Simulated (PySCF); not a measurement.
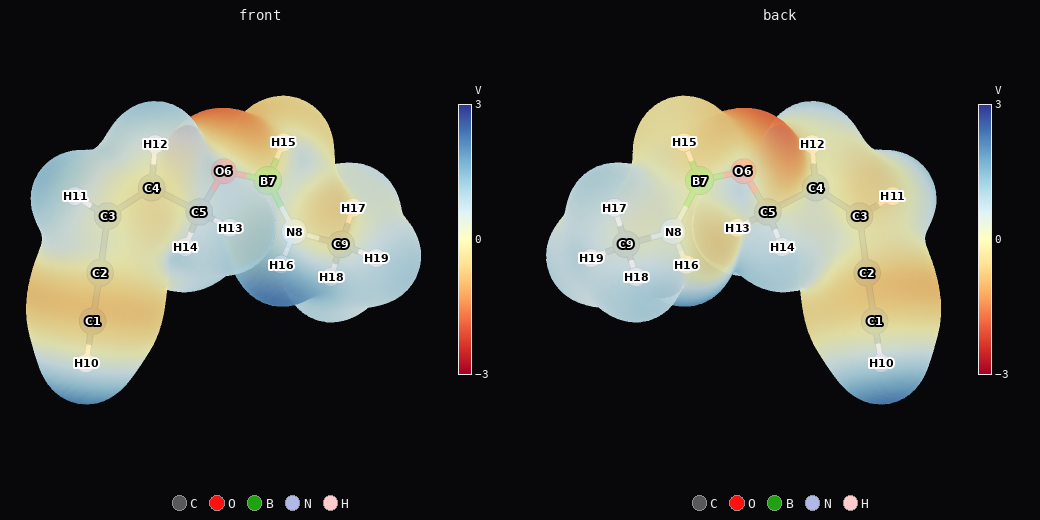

C6H10BNO (SMILES C#C/C=C\COBNC). The molecular electrostatic potential painted on the density surface at 0.004 e/bohr³, seen from the front and from behind; the colour scale runs from red (negative) to blue (positive).

Geometry: GFN2-xTB.

Computed with PBE0/pcSseg-1, SCF density, gas phase, non-relativistic in PySCF.

The calculation's input:

```
{"job": {"kind": "nmr", "xc": "PBE0", "basis": "pcSseg-1"}, "charge": 0, "multiplicity": 1}
C     -3.403454    -1.672237    -1.054765
C     -3.281768    -0.710878    -0.344544
C     -3.168970     0.424004     0.485056
C     -2.010211     0.907465     0.928753
C     -0.670307     0.313126     0.620739
O      0.310691     1.321080     0.646608
B      1.624027     1.096964     0.401393
N      2.162336    -0.159095     0.102045
C      3.545163    -0.469109    -0.170427
H     -3.510824    -2.510523    -1.676306
H     -4.105828     0.894331     0.754477
H     -1.983378     1.785629     1.556294
H     -0.437532    -0.455008     1.378672
H     -0.698138    -0.185295    -0.359348
H      2.314748     2.040728     0.458297
H      1.570709    -0.975284     0.051989
H      4.130193     0.445932    -0.118620
H      3.661662    -0.902284    -1.168814
H      3.941079    -1.180294     0.561694
```

Launched as:

```sh
OMP_NUM_THREADS=1 python probes_run.py task.json out
```

Describe the electrostatic potential map.

Answer. The most negative region (about −1.7 V) lies over O6, the most positive (about +2.2 V) over H10 and H16. O6 is a likely acceptor of a hydrogen bond.

What dipole moment does the calculation give?

Answer. Its dipole moment is 2.39 D.

Time and hardware: the PBE0/pcSseg-1 NMR shielding run behind this (19 atoms in its input) needed 81 s of wall time on one thread of Arm Neoverse N1, with a peak memory of 0.92 GiB. The host was shared with other jobs.
